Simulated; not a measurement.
**Cd3O4: a trial structure relaxed**

Where does Cd3O4 go from the start given, V3S4 type (C2/m, No. 12)?

Computed with an electronic-structure code (DFT PBE, scalar-relativistic, plane waves, PAW, unless a step's input says otherwise).

## (1) Starting point

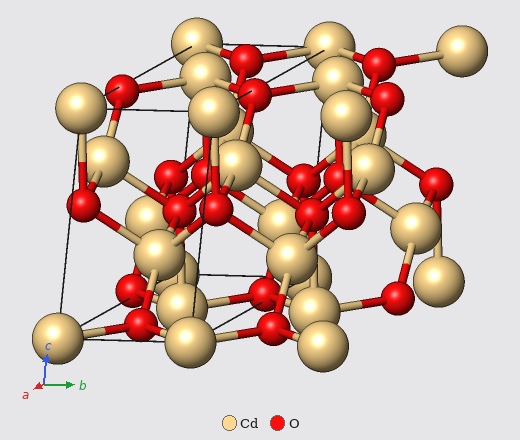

Start, viewed slightly off an axis; cadmium orange, oxygen red. 1×2×1 cells are drawn. Atoms on the faces are drawn again on the opposite ones. The cell drawn here is the conventional one.

Structure file:

```
Cd O
1.0
     5.96010   -1.55259    0.00000
     5.96010    1.55259    0.00000
    -2.40371    0.00000    5.00346
Cd O
3 4
Cartesian
  7.1932 0.0000 3.4874
  2.3232 0.0000 1.5160
  0.0000 0.0000 0.0000
  0.2581 0.0000 2.2666
  9.2584 0.0000 2.7369
  5.2925 0.0000 4.8634
  4.2240 0.0000 0.1401
```

## (2) Quick check of gap, pressure and forces

The input, input.yaml:

```yaml
crystal:
  lattice:
    - [5.9600955372, -1.5525862015, 0.0]
    - [5.9600955372, 1.5525862015, 0.0]
    - [-2.4037080912, 0.0, 5.0034621221]
  atoms:
    - { symbol: Cd, position: [0.744, 0.744, 0.697] }
    - { symbol: Cd, position: [0.256, 0.256, 0.303] }
    - { symbol: Cd, position: [0.0, 0.0, 0.0] }
    - { symbol: O, position: [0.113, 0.113, 0.453] }
    - { symbol: O, position: [0.887, 0.887, 0.547] }
    - { symbol: O, position: [0.64, 0.64, 0.972] }
    - { symbol: O, position: [0.36, 0.36, 0.028] }
basis:
  ecutwfc: 420
kpoints:
  mp_grid: { grid: [6, 6, 4] }
hamiltonian:
  xc: pbe
scf:
  occupations: { method: gaussian, width: 0.1 }
  lower_state_search: "off"
output:
  forces: true
  stress: true
  eigenvalues: true
```

Started as:

```
> dft run input.yaml --threads 1 --pin off --max-ram 2560MiB --backend cpu --events-out ev --progress --plain --runs-dir out
```

Standard output, cut to the lines that bear on the results:

```text
Warning: RAYON_NUM_THREADS=1 ignored (pool sized by the plan → 1); use --threads N
[...]
Pseudopotentials: kind: paw
Pseudopotential: Cd, paw, valence charge 20, recommended cutoff 420 eV (normal), Cd.paw
Pseudopotential: O, paw, valence charge 6, recommended cutoff 420 eV (normal), O.paw
Functional definition: PBE
[...]
Crystal: 7 atoms, lattice volume = 92.600 Å³
Basis set: ecut = 420 eV, 1817 PW (Γ), exchange–correlation on 90×90×80 points (8 copies of the dense FFT grid, shifted against one another)
Bands: 51, of which v1, the nominal top of the filled ones, is band 42 counted from 1 (41 counted from 0)
Symmetry: 4 space group operations
Space group: C2/m (ITA 12), of the structure as read, at distance tolerance 4.5e-5 Å
[...]
Free energy (F): -27025.469124 eV
[...]
E sigma→0 (E₀):  -27025.437253 eV
Entropy (-TS):   -0.063742 eV (-9.106 meV/atom)
Fermi energy:    10.052437 eV
[...]
--- Forces (eV/Å), atoms counted from 1 ---
  atom   1  Cd    -2.89007753     0.00000000     2.24437184
  atom   2  Cd     2.89007753     0.00000000    -2.24437184
  atom   3  Cd     0.00000000     0.00000000     0.00000000
  atom   4  O     -0.03319936     0.00000000    -0.38070527
  atom   5  O      0.03319936     0.00000000     0.38070527
  atom   6  O     -0.35125633     0.00000000     0.58038875
  atom   7  O      0.35125633     0.00000000    -0.58038875
[...]
--- Stress (GPa, compression-positive) ---
        7.978656       0.000000       2.248821
        0.000000      14.755922       0.000000
        2.248821       0.000000       8.500545
  P = ⅓ Tr σ = 10.4117 GPa (104.117 kbar)
--- Band table (eV; the first three rows and the last of 47) ---
[...]
```

Run time: 38 s. Hardware: 1 thread of an x86-64 CPU, shared host; peak memory 0.5 GiB.

Read-out: pressure 10.4 GPa, largest force 3.66 eV/Å, gap on this mesh none (metal). Stress or forces are large, so a loose relaxation on a coarse mesh comes first.

[end of part 1 of 4]
